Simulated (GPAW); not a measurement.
# Where the electrons go in ScPd₃

ScPd₃, cubic, space group Pm3̄m (No. 221), a = 4.002 Å. Plotted is the density by PBE in GPAW (a 450 eV cutoff and 6 × 6 × 6 k-points) minus the superposed densities of free spherical atoms, in a plane that holds the shortest Pd–Pd distance. The cell and the atoms were relaxed with PBE first. Red marks more electrons than in the free atoms, blue fewer; grey discs hide the 0.65 Å about each nucleus in or near the plane. Values under −0.12 e/Å³, found near nuclei, share the last colour.

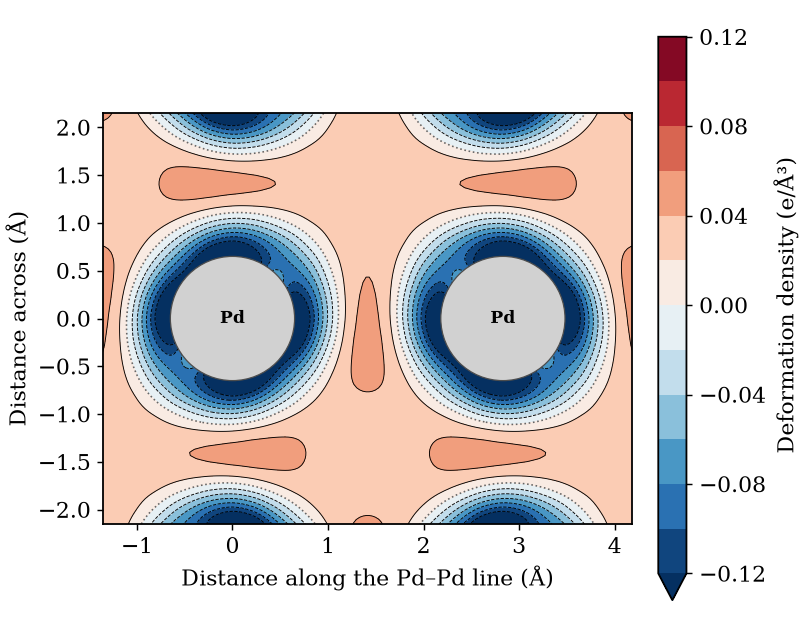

The two atoms are 2.83 Å apart, and the deformation density between them is highest about halfway, at 0.051 e/Å³. There is no strong ridge between the nuclei, as is usual for metals, whose bonding electrons are spread over the whole crystal. The run says nothing on whether this crystal structure is the stable one.

Unless a measurement is named, the values are calculated.

Run time: 22 s on 4 MPI ranks of Arm Neoverse N1, shared host (GPAW, SCF and density, PBE, ScPd3, 4 atoms, k-mesh 6×6×6, cutoff 450 eV).
